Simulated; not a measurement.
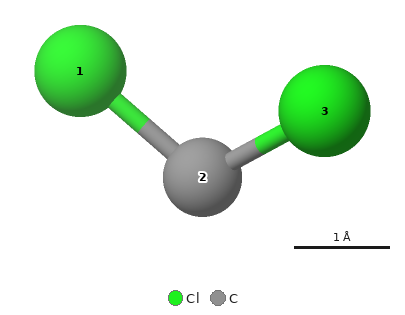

**Figure 1.** The structure as given in the input (ball-and-stick view, seen at a tilt; atoms are numbered from 1 in the order of the input).

Geometry relaxation of CCl2

The run: geometry relaxation of CCl2, SMILES Cl[C]Cl. Method and program: B3LYP/6-31G*, RKS.

The geometry comes from this level: PBE0-D4/def2-TZVP. Figures and captions count atoms from 1; the log counts them from 0 in places.

Input file:
```yaml
crystal:
  periodic: [false, false, false]
  atoms:
    - {symbol: Cl, position_ang: [1.236700, -0.329300, 0.644300]}
    - {symbol: C, position_ang: [-0.231600, -0.585100, -0.189800]}
    - {symbol: Cl, position_ang: [-1.005100, 0.914500, -0.454500]}
basis:
  gaussian:
    orbitals: "6-31G*"
hamiltonian:
  xc: {name: B3LYP}
relax:
  f_tol: 0.002
output:
  orbitals: {seedname: orbitals}
```

Hardware: 1 thread of Intel Xeon (Granite Rapids), 128 GiB of memory available, shared host.

Launch command:
```bash
dft run job.yaml --threads 1 --pin off --max-ram 2610MiB --events-out events.jsonl --progress --plain --runs-dir runs
```

The program's output:
```
The last accepted step is kept in runs//last_step.txt (removed where the run ends without a failure and the disk answers)
Functional definition: B3LYP
  name "B3LYP"
  parameter a0 = 0.2
  parameter ax = 0.72
  parameter ac = 0.81
  exchange = (1 - a0 - ax)*slater_x + ax*b88_x + a0*exact_x
  correlation = (1 - ac)*vwn_rpa_c + ac*lyp_c
543 factors; integrals over basis functions are off by at most 1.1e-4 eV
mean field evaluation 1: about -26078.6147 eV, gradient 1.0e1 eV
mean field evaluation 2: about -26078.6584 eV, gradient 9.0e0 eV
mean field evaluation 4: about -26078.8755 eV, gradient 2.9e-1 eV
mean field evaluation 8: about -26078.8878 eV, gradient 1.4e-2 eV
mean field evaluation 16: about -26078.8878 eV, gradient 7.9e-5 eV
mean field -26078.88779749 eV, -958.3814496528 hartree, gradient 7.9e-5 eV, S^2 0.000000; 0 other end points of the search recorded, 0 dependent functions left out
the calculation of the forces begins
reference -26078.88796941 eV, -958.3814559706 hartree; 20, 20 occupied and 33, 33 virtual orbitals, 543 factors
relax step   1: F+E_penalty+E_count = -26078.88779749 eV  Δ(F+E_penalty+E_count) = +0.000e0 eV  max|allowed force component| = 9.027e-1 eV/Å  Δτ_max = 0.0000 Å  (27 SCF iters, accepted)
these checks for a lower state are left out or cut short: starts, cluster_reference, orbital_swaps, neighbouring_geometries, increment
543 factors; integrals over basis functions are off by at most 1.2e-4 eV
mean field -26078.91477694 eV, -958.3824411291 hartree, gradient 1.1e-5 eV, S^2 0.000000; 0 other end points of the search recorded, 0 dependent functions left out
the calculation of the forces begins
reference -26078.91494948 eV, -958.3824474700 hartree; 20, 20 occupied and 33, 33 virtual orbitals, 543 factors
relax step   2: F+E_penalty+E_count = -26078.91477694 eV  Δ(F+E_penalty+E_count) = -2.698e-2 eV  max|allowed force component| = 6.543e-1 eV/Å  Δτ_max = 0.0223 Å  (30 SCF iters, accepted)
these checks for a lower state are left out or cut short: starts, cluster_reference, orbital_swaps, neighbouring_geometries, increment
543 factors; integrals over basis functions are off by at most 1.2e-4 eV
mean field evaluation 32: about -26078.9315 eV, gradient 1.2e-5 eV
mean field -26078.93147650 eV, -958.3830548266 hartree, gradient 1.2e-5 eV, S^2 0.000000; 0 other end points of the search recorded, 0 dependent functions left out
the calculation of the forces begins
reference -26078.93165008 eV, -958.3830612056 hartree; 20, 20 occupied and 33, 33 virtual orbitals, 543 factors
relax step   3: F+E_penalty+E_count = -26078.93147650 eV  Δ(F+E_penalty+E_count) = -1.670e-2 eV  max|allowed force component| = 7.149e-2 eV/Å  Δτ_max = 0.0181 Å  (30 SCF iters, accepted)
these checks for a lower state are left out or cut short: starts, cluster_reference, orbital_swaps, neighbouring_geometries, increment
543 factors; integrals over basis functions are off by at most 1.2e-4 eV
mean field -26078.93166585 eV, -958.3830617851 hartree, gradient 1.1e-5 eV, S^2 0.000000; 0 other end points of the search recorded, 0 dependent functions left out
the calculation of the forces begins
reference -26078.93183956 eV, -958.3830681688 hartree; 20, 20 occupied and 33, 33 virtual orbitals, 543 factors
relax step   4: F+E_penalty+E_count = -26078.93166585 eV  Δ(F+E_penalty+E_count) = -1.893e-4 eV  max|allowed force component| = 2.178e-3 eV/Å  Δτ_max = 0.0028 Å  (24 SCF iters, accepted)
these checks for a lower state are left out or cut short: starts, cluster_reference, orbital_swaps, neighbouring_geometries, increment
543 factors; integrals over basis functions are off by at most 1.2e-4 eV
mean field -26078.93166658 eV, -958.3830618120 hartree, gradient 1.6e-5 eV, S^2 0.000000; 0 other end points of the search recorded, 0 dependent functions left out
the calculation of the forces begins
reference -26078.93184029 eV, -958.3830681957 hartree; 20, 20 occupied and 33, 33 virtual orbitals, 543 factors
relax step   5: F+E_penalty+E_count = -26078.93166658 eV  Δ(F+E_penalty+E_count) = -7.330e-7 eV  max|allowed force component| = 9.657e-5 eV/Å  Δτ_max = 0.0002 Å  (20 SCF iters, accepted)
```

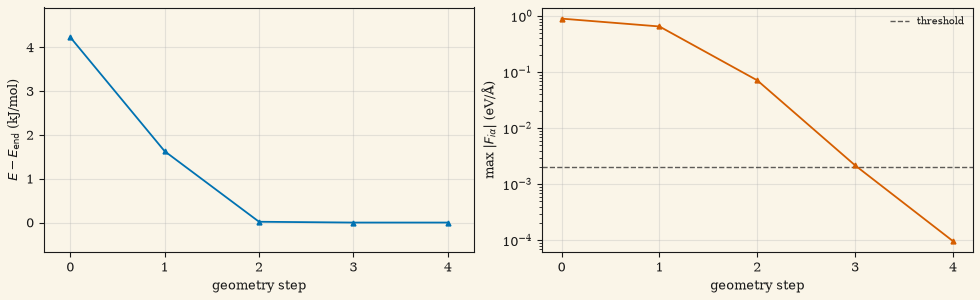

**Figure 2.** Progress of the relaxation, step by step (the first geometry is step 0 here and step 1 in the log).

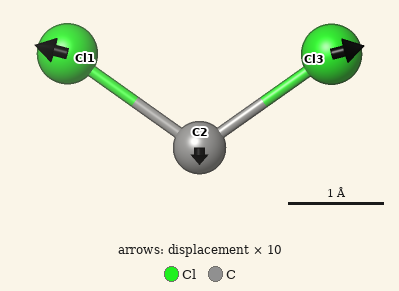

**Figure 3.** The starting structure with the displacements as black arrows, magnified 10 times (ball-and-stick view, seen at a tilt). The two geometries are laid on each other by the best rigid fit. After 4 geometry steps the energy has fallen by 4.23 kJ/mol. The largest force component goes from 0.9 to under 0.0001 eV/Å. The largest moves after the best rigid fit, 0.036 Å, are those of Cl1 and Cl3. Largest moves by element: Cl 0.036 Å, C 0.018 Å. Among the contacts that change: C2–Cl3 1.708 → 1.753 Å. (Atoms are counted from 1 in the order of the input.)

```
543 factors; integrals over basis functions are off by at most 1.2e-4 eV
mean field -26078.93166658 eV, -958.3830618120 hartree, gradient 1.6e-5 eV, S^2 0.000000; 1 other end points of the search recorded, 0 dependent functions left out
the calculation of the forces begins
reference -26078.93184029 eV, -958.3830681957 hartree; 20, 20 occupied and 33, 33 virtual orbitals, 543 factors
Total energy: -26078.93184029 eV, -958.3830681957 hartree
Atom 0 at     1.268204    -0.336775     0.660811 Å, force     0.000097    -0.000024     0.000050 eV/Å
Atom 1 at    -0.238100    -0.601495    -0.195124 Å, force    -0.000030    -0.000027    -0.000019 eV/Å
Atom 2 at    -1.030105     0.938370    -0.465687 Å, force    -0.000066     0.000051    -0.000031 eV/Å
Dipole moment:     0.071069     0.179541     0.058241 e Å
```

Trajectory as extended XYZ (Å, eV, eV/Å), 5 frames, from step=1 to step=5:
```
3
Properties=species:S:1:pos:R:3:forces:R:3 step=1 energy=-26078.88780
Cl    1.2367   -0.3293    0.6443    0.9027   0.0362   0.4998
C    -0.2316   -0.5851   -0.1898   -0.3488  -0.8801  -0.2857
Cl   -1.0051    0.9145   -0.4545   -0.5538   0.8439  -0.2141
3
Properties=species:S:1:pos:R:3:forces:R:3 step=2 energy=-26078.91478
Cl    1.2542   -0.3402    0.6527    0.4889   0.1280   0.2823
C    -0.2308   -0.5831   -0.1891   -0.2593  -0.6543  -0.2124
Cl   -1.0234    0.9234   -0.4636   -0.2296   0.5263  -0.0699
3
Properties=species:S:1:pos:R:3:forces:R:3 step=3 energy=-26078.93148
Cl    1.2671   -0.3376    0.6601    0.0451   0.0186   0.0268
C    -0.2372   -0.5992   -0.1944   -0.0284  -0.0715  -0.0232
Cl   -1.0299    0.9368   -0.4657   -0.0167   0.0529  -0.0035
3
Properties=species:S:1:pos:R:3:forces:R:3 step=4 energy=-26078.93167
Cl    1.2681   -0.3366    0.6608    0.0013  -0.0020   0.0005
C    -0.2382   -0.6016   -0.1952    0.0008   0.0022   0.0007
Cl   -1.0299    0.9384   -0.4656   -0.0021  -0.0002  -0.0012
3
Properties=species:S:1:pos:R:3:forces:R:3 step=5 energy=-26078.93167
Cl    1.2682   -0.3368    0.6608    0.0001   0.0000   0.0001
C    -0.2381   -0.6015   -0.1951    0.0000   0.0000   0.0000
Cl   -1.0301    0.9384   -0.4657   -0.0001   0.0001   0.0000
```

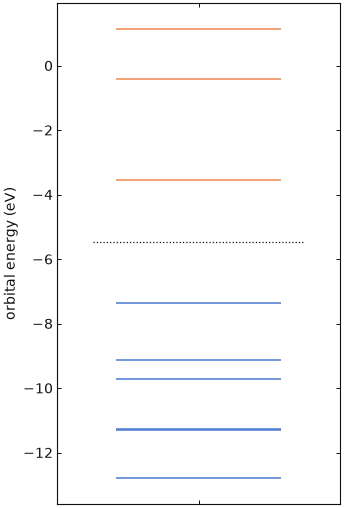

**Figure 4.** Orbital energies near the frontier; the dotted line parts filled from empty levels, and levels within 0.02 eV of each other stand side by side. Highest filled −7.36 eV, lowest empty −3.55 eV, 3.81 eV apart.

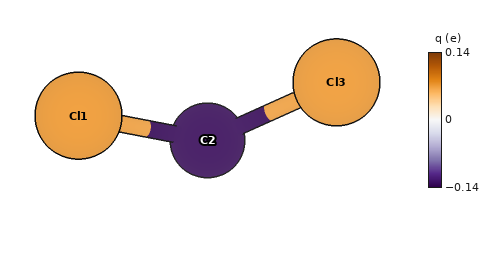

**Figure 5.** Mulliken charges, as the colour of each atom (ball-and-stick view, seen at an oblique angle; atoms are numbered from 1 in the order of the input). By element: Cl +0.07 and C −0.13 e.

Results in brief:

```tsv
quantity	value
outcome	converged
total energy	−958.383068 hartree
basis functions	53
largest force	0.000 eV/Å
SCF solution under orbital rotations	stable
HOMO	−7.36 eV
LUMO	−3.55 eV
dipole moment	0.97 D
wall time	5.4 s
peak memory	0.11 GiB
```
